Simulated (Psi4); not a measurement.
# C2H2Cl2F2 (1,1-dichloro-2,2-difluoroethane) at wB97X/def2-SVP

Aim: the vertical singlet–triplet gap of C2H2Cl2F2 (1,1-dichloro-2,2-difluoroethane) at wB97X/def2-SVP, from 2 runs. 

The results are computed with Psi4 1.11.

## 1. Starting point

C2H2Cl2F2 has 8 atoms, charge 0, and is taken as a singlet. As SMILES, `FC(F)C(Cl)Cl`. Geometry: relaxed at PBE0-D4/def2-TZVP. This is one conformer, not always the lowest.

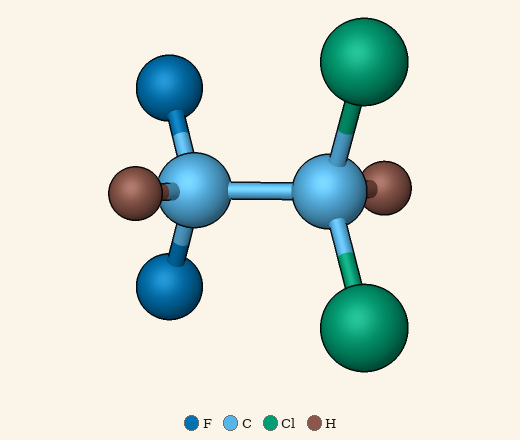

The structure, seen from a chosen angle (fluorine blue, carbon blue, chlorine teal, hydrogen brown).

## 2. A single-point energy at wB97X/def2-SVP

Contents of job.in:

```
memory 2.2 GB

molecule mol {
  0 1
  F      0.77170746    -2.14922332     2.48459301
  C      1.27154002    -0.58857410     0.53345079
  F      2.43128384    -1.96578760    -1.26946132
  C     -1.20880111     0.43578974    -0.51313623
  Cl    -0.58502141     2.35917189    -3.15559696
  Cl    -2.80994716     2.11163666     1.87394691
  H      2.53393376     0.92129818     1.16531851
  H     -2.40471429    -1.12431146    -1.11911471
  units bohr
  symmetry c1
}

set puream true
set e_convergence 1e-09
set d_convergence 1e-08
set scf_type pk
set dft_radial_points 99
set dft_spherical_points 590

E = energy("wb97x/def2-SVP")
print_variables()
```

Command:

```sh
$ psi4 job.in job.out -n 1
```

job.out:

```text
[...]
  Running in c1 symmetry.
[...]
  Nuclear repulsion =  380.494885545790055
[...]
  Multiplicity = 1
[...]
  Nalpha       = 33
  Nbeta        = 33
[...]
    Number of basis functions: 102
[...]
   @RKS iter   1: -1196.87208001476620   -1.50897e-01   3.75362e-03 DIIS/ADIIS
[...]
   @RKS iter  11: -1196.92896725323544   -7.04858e-12   6.87180e-09 DIIS
[...]
    Orbital Energies [Eh]
    ---------------------
    Doubly Occupied:
       1A   -101.494191     2A   -101.494148     3A    -24.774549
       4A    -24.774478     5A    -10.457424     6A    -10.405809
       7A     -9.568170     8A     -9.568136     9A     -7.337226
      10A     -7.337208    11A     -7.325661    12A     -7.325647
      13A     -7.325477    14A     -7.325468    15A     -1.388639
      16A     -1.321650    17A     -1.063293    18A     -0.968846
      19A     -0.869982    20A     -0.773237    21A     -0.699231
      22A     -0.681308    23A     -0.659795    24A     -0.596872
      25A     -0.576419    26A     -0.545860    27A     -0.542550
      28A     -0.526918    29A     -0.489635    30A     -0.445408
      31A     -0.444119    32A     -0.420039    33A     -0.419218
[...]
  @RKS Final Energy: -1196.92896725323544
   => Energetics <=
    Nuclear Repulsion Energy =            380.4948855457900549
    One-Electron Energy =               -2409.9242586815198592
    Two-Electron Energy =                 898.9636421760154690
    DFT Exchange-Correlation Energy =     -66.4632362935209784
    Empirical Dispersion Energy =           0.0000000000000000
    VV10 Nonlocal Energy =                  0.0000000000000000
    Total Energy =                      -1196.9289672532352142
[...]
 Multipole Moments:
 ------------------------------------------------------------------------------------
     Multipole            Electronic (a.u.)      Nuclear  (a.u.)        Total (a.u.)
 ------------------------------------------------------------------------------------
 L = 1.  Multiply by 2.5417464519 to convert [e a0] to [Debye]
 Dipole X            :          0.2526244           -0.3050282           -0.0524038
 Dipole Y            :         -0.2426888            0.3418579            0.0991691
 Dipole Z            :          0.1004693           -0.1188945           -0.0184253
 Magnitude           :                                                    0.1136668
[...]
```

Wall time 28 s (1 thread of Intel Xeon Platinum 8259CL at 2.50GHz (Skylake/Cascade Lake), shared host); peak memory 1 GiB.

## 3. The triplet: energy and forces at U-wB97X/def2-SVP

Contents of run.py:

```python
import psi4

psi4.set_memory(2200000000)
psi4.set_num_threads(1)
psi4.core.set_output_file('c2h2cl2f2.out', False)

m = psi4.geometry("""
0 3
F      0.408370    -1.137320     1.314790
C      0.672870    -0.311460     0.282290
F      1.286580    -1.040250    -0.671770
C     -0.639670     0.230610    -0.271540
Cl    -0.309580     1.248420    -1.669870
Cl    -1.486960     1.117430     0.991650
H      1.340900     0.487530     0.616660
H     -1.272520    -0.594960    -0.592210
symmetry c1
""")

psi4.set_options({
    'reference': 'uks',
    'puream': True,
    'e_convergence': 1e-09,
    'd_convergence': 1e-08,
    'scf_type': 'pk',
    'dft_radial_points': 99,
    'dft_spherical_points': 590,
    'maxiter': 100,
})

e_tot, wfn = psi4.gradient('wb97x/def2-SVP', return_wfn=True)
print('gradient / Eh bohr^-1')
print(e_tot.np.round(6))
print(f'energy = {wfn.energy():.10f} Eh')
```

Command:

```sh
$ python run.py
```

c2h2cl2f2.out:

```text
[...]
  Running in c1 symmetry.
[...]
  Nuclear repulsion =  380.494885379981667
[...]
  Multiplicity = 3
[...]
  Nalpha       = 34
  Nbeta        = 32
[...]
    Number of basis functions: 102
[...]
   @UKS iter   1: -1196.56424163047495    1.56941e-01   3.79822e-03 DIIS/ADIIS
[...]
   @UKS iter  26: -1196.62821817276949    1.70530e-11   8.56909e-09 DIIS
[...]
   @S^2 Observed:                2.005970586E+00
[...]
    Orbital Energies [Eh]
    ---------------------
    Alpha Occupied:
       1A   -101.501930     2A   -101.501863     3A    -24.763001
       4A    -24.762932     5A    -10.459273     6A    -10.342818
       7A     -9.575480     8A     -9.575416     9A     -7.341257
      10A     -7.341206    11A     -7.340239    12A     -7.340182
      13A     -7.331704    14A     -7.331652    15A     -1.379312
      16A     -1.312426    17A     -1.064141    18A     -0.981905
      19A     -0.872182    20A     -0.771568    21A     -0.693956
      22A     -0.677610    23A     -0.656202    24A     -0.595350
      25A     -0.584920    26A     -0.541739    27A     -0.538786
      28A     -0.519809    29A     -0.490061    30A     -0.472136
      31A     -0.455981    32A     -0.439191    33A     -0.428008
      34A     -0.126964
[...]
  @UKS Final Energy: -1196.62821817276949
   => Energetics <=
    Nuclear Repulsion Energy =            380.4948853799816675
    One-Electron Energy =               -2409.9902487993686009
    Two-Electron Energy =                 899.3352667888825636
    DFT Exchange-Correlation Energy =     -66.4681215422652230
    Empirical Dispersion Energy =           0.0000000000000000
    VV10 Nonlocal Energy =                  0.0000000000000000
    Total Energy =                      -1196.6282181727694933
[...]
 Multipole Moments:
 ------------------------------------------------------------------------------------
     Multipole            Electronic (a.u.)      Nuclear  (a.u.)        Total (a.u.)
 ------------------------------------------------------------------------------------
 L = 1.  Multiply by 2.5417464519 to convert [e a0] to [Debye]
 Dipole X            :          0.2060691           -0.3050282           -0.0989591
 Dipole Y            :         -0.0709158            0.3418579            0.2709420
 Dipole Z            :          0.0886413           -0.1188945           -0.0302532
 Magnitude           :                                                    0.2900306
[...]
  -Total Gradient:
     Atom            X                  Y                   Z
    ------   -----------------  -----------------  -----------------
       1       -0.006677237859     0.011536682162    -0.009446356599
       2        0.025827202009     0.006241977639     0.011733375146
       3       -0.011891777985     0.010968731492     0.002338172872
       4       -0.051872992449     0.086109369348    -0.018651860472
       5       -0.001271148170    -0.064602117971     0.060535525589
       6        0.046221838293    -0.059350151837    -0.046804963612
       7       -0.001365797358    -0.006070035626    -0.000904569901
       8        0.001042934253     0.015204696859     0.001208288559
[...]
```

On the terminal:

```text
gradient / Eh bohr^-1
[[-0.006677  0.011537 -0.009446]
 [ 0.025827  0.006242  0.011733]
 [-0.011892  0.010969  0.002338]
 [-0.051873  0.086109 -0.018652]
 [-0.001271 -0.064602  0.060536]
 [ 0.046222 -0.05935  -0.046805]
 [-0.001366 -0.00607  -0.000905]
 [ 0.001043  0.015205  0.001208]]
energy = -1196.6282181728 Eh
```

Wall time 95 s (1 thread of Intel Xeon Platinum 8259CL at 2.50GHz (Skylake/Cascade Lake), shared host); peak memory 1 GiB.

## 4. What came out

At wB97X/def2-SVP:

| quantity | value |
| --- | --- |
| singlet: total energy | -1196.92897 Eh |
| singlet: dipole moment | 0.29 D |
| singlet: HOMO energy | -11.41 eV |
| singlet: LUMO energy | 2.69 eV |
| singlet: HOMO–LUMO gap | 14.10 eV |
| triplet: total energy | -1196.62822 Eh |
| triplet: dipole moment | 0.74 D |
| triplet: HOMO energy (highest over α and β) | -3.45 eV |
| triplet: ⟨S²⟩ | 2.006 |
| triplet: largest force on an atom | 5.258 eV/Å |
| vertical energy of the triplet above the singlet | 8.184 eV |

What this shows: At this shape the triplet lies 8.18 eV (790 kJ/mol) above the singlet.
